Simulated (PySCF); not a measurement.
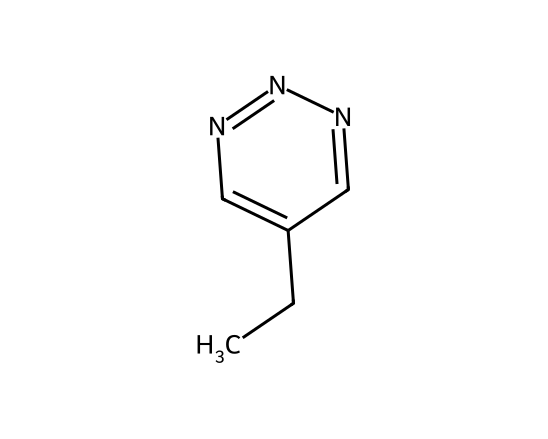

Give its SMILES.

Answer. CCc1cnnnc1

What is the molecular formula?

Answer. C5H7N3.

An optimisation with GFN2-xTB gave a structure of which point group?

Answer. Cs. Other conformers may differ.

More results for the same structure follow; atom numbers are the same in all pictures, views and colours differ. The geometry was computed by an optimisation with GFN2-xTB. No frequency run is at hand to confirm it as a minimum.

### Shape

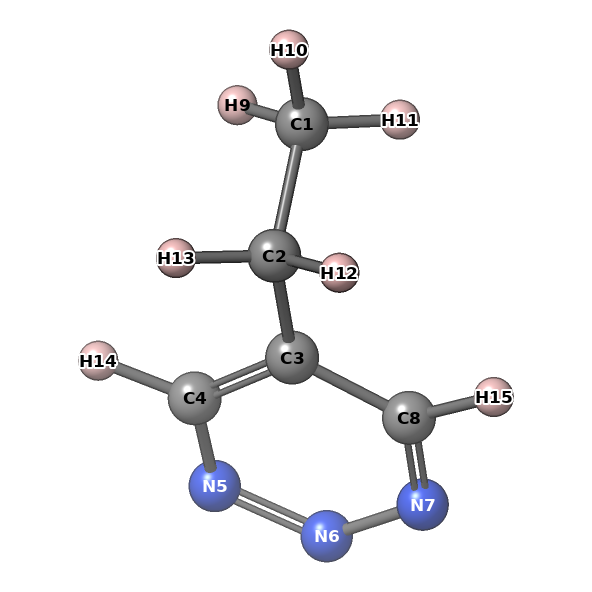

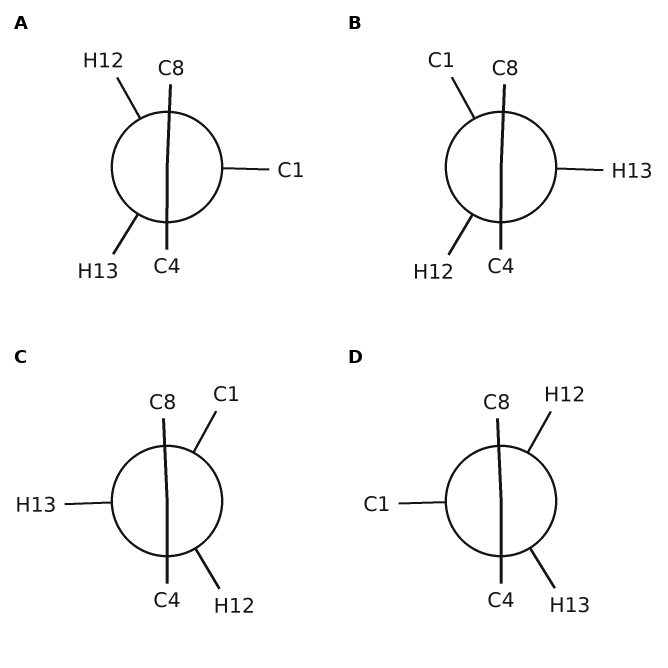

Distant atoms are faded towards the background colour. Bonds that would overlap in a projection are set slightly apart. No frequency run is at hand to confirm it as a minimum.

Which Newman projection shows the view along C3–C2, with C3 in front?

Answer. A. The torsion angle C4–C3–C2–C1 is −89°, about perpendicular.

### Electronic properties

No frequency run is at hand to confirm it as a minimum. Properties computed with B3LYP/pcJ-1, gas phase (PySCF 2.14.0).

What is the dipole moment?

Answer. 5.85 D.

Give the HOMO energy (Kohn–Sham orbital) at this level.

Answer. −6.69 eV.

Estimate the LUMO energy (Kohn–Sham orbital).

Answer. −1.86 eV.

### Quadrupole coupling

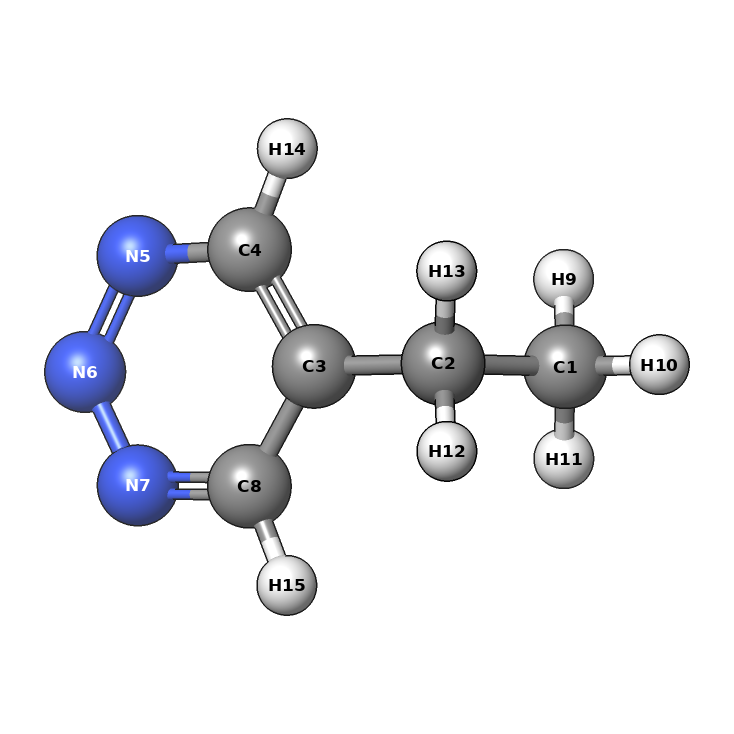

No frequency run is at hand to confirm it as a minimum. Electric field gradients from the ground-state density, B3LYP/pcJ-1 (PySCF 2.14.0), non-relativistic apart from any core potentials.

Give the largest field-gradient component, the quadrupole coupling constant and the asymmetry for 14N at N5 (Q = 20.44 mb), 14N at N6 (Q = 20.44 mb).

| atom | V_zz (a.u.) | e²qQ/h (MHz) | η |
| --- | --- | --- | --- |
| N5 | −1.293 | −6.21 | 0.23 |
| N6 | −1.365 | −6.56 | 0.05 |

### Spin–spin coupling

No frequency run is at hand to confirm it as a minimum. Level of theory: B3LYP/pcJ-1 indirect spin-spin coupling, non-relativistic, gas phase (PySCF 2.14.0). Isotopes: 13C, 1H, 15N.

Give the spin–spin coupling constants of these pairs, with the number of bonds between them: C4/N5, N5/N6, N7/C8, C4/N6, N5/N7, N5/H14, N6/C8, N7/H15, C4/N7, N5/C8, N6/H15, N6/H14.

```tsv
pair	bonds apart	J (Hz)
C4, N5	1	9.2
N5, N6	1	−27.7
N7, C8	1	9.2
C4, N6	2	3.0
N5, N7	2	1.2
N5, H14	2	−12.7
N6, C8	2	3.0
N7, H15	2	−12.7
C4, N7	3	−11.8
N5, C8	3	−11.8
N6, H15	3	−3.0
N6, H14	3	−3.0
```

Time and hardware: the B3LYP/pcJ-1 indirect spin-spin coupling run behind this (15 atoms in its input) took 3.2 min (wall time) on one thread (processor not recorded).
